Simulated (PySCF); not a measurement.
C2H8FPSi2

The calculation's input:

```
{"job": {"kind": "nmr", "xc": "PBE0", "basis": "pcSseg-1", "pop": false}, "charge": 0, "multiplicity": 1}
F      2.509500     0.477300     0.879900
Si     1.526200    -0.690900     0.311300
C      0.237900    -0.054900    -0.962400
C     -1.172700    -0.625700    -0.695700
Si    -1.550100    -0.446700     1.093700
P      0.208500    -1.312000     1.997800
H      2.098900    -1.865200    -0.183100
H      0.270300     1.109400    -0.793100
H      0.662400    -0.100100    -2.045200
H     -1.956500    -0.053200    -1.331400
H     -1.258200    -1.671500    -0.938000
H     -1.555200     0.945700     1.569100
H     -2.918100    -1.109200     1.099800
H      0.530000    -0.163500     2.838300
```

Run with:

```sh
OMP_NUM_THREADS=1 python probes_run.py task.json out
```

Geometry: GFN2-xTB, MD frame at 250 fs, 400 K.

All numbers below come from PySCF, PBE0/pcSseg-1, SCF density, gas phase, non-relativistic.

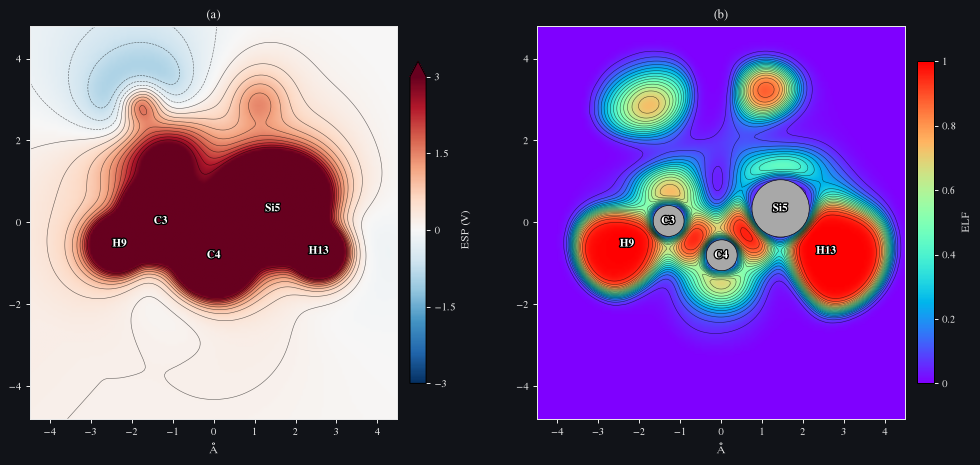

Figure 1. (a) electrostatic potential; (b) electron localisation function on the plane of atoms C4, Si5 and H13. Grey discs cover the atomic cores in the ELF map.

Q: Read the bonding off the picture.

A: The section cuts through C, Si and H sites. C–C (1.54 Å): the ELF peaks at about 0.95 between the atoms (a covalent bond). C–Si (1.84 Å): the ELF peaks at about 0.95 between the atoms (a shared electron pair). In this plane, outside the dense part of the molecule, the potential is most negative (−0.9 V) near F1, which lies off the plane.

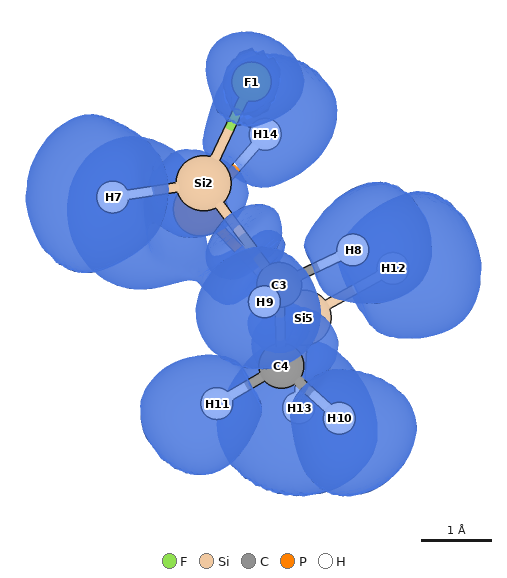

Figure 2. Isosurface of the electron localisation function at 0.8 (blue), seen at an oblique angle. Only the valence region is drawn (cores and ρ < 0.01 e/Å³ removed).

Q: Identify the bonds, lone pairs and shells in this picture.

A: At this value the surface marks out one region between bonded C–C atoms (shared pairs), two regions between bonded C–Si atoms (shared pairs), eight regions around hydrogen nuclei, one region on P in which the atom's valence shell and bonds are merged and one region wrapped around F (its lone pairs, merged into a ring or cap).


 Si–F (1.63 Å): the ELF peaks at about 0.85 in the valence shell of F, 0.6 Å from its nucleus, and is about 0.50 at the midpoint.

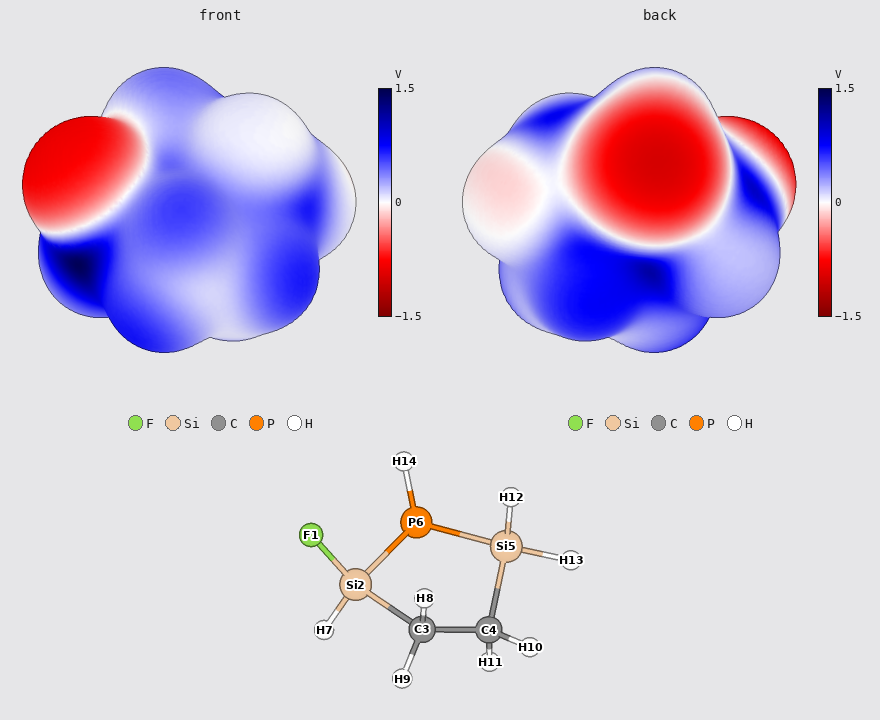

Figure 3. The electrostatic potential painted on the density surface at 0.001 e/bohr³, seen from the front and from behind; the colour scale runs from red (negative) to blue (positive). The bare structure is drawn below in the same view.

Q: Describe the electrostatic potential map.

A: The most negative region (about −1.0 V, or −23 kcal/mol for a unit charge) lies over P6, the most positive (about +1.3 V, or +30 kcal/mol for a unit charge) over Si2.

Q: How polar is the molecule by this calculation?

A: Its dipole moment is 1.93 D.

The PBE0/pcSseg-1 NMR shielding run behind this (14 atoms in its input) took 28 s of wall time on one thread of Intel Xeon Platinum 8488C, with a peak memory of 0.75 GiB. The host was shared, so the time is rough.
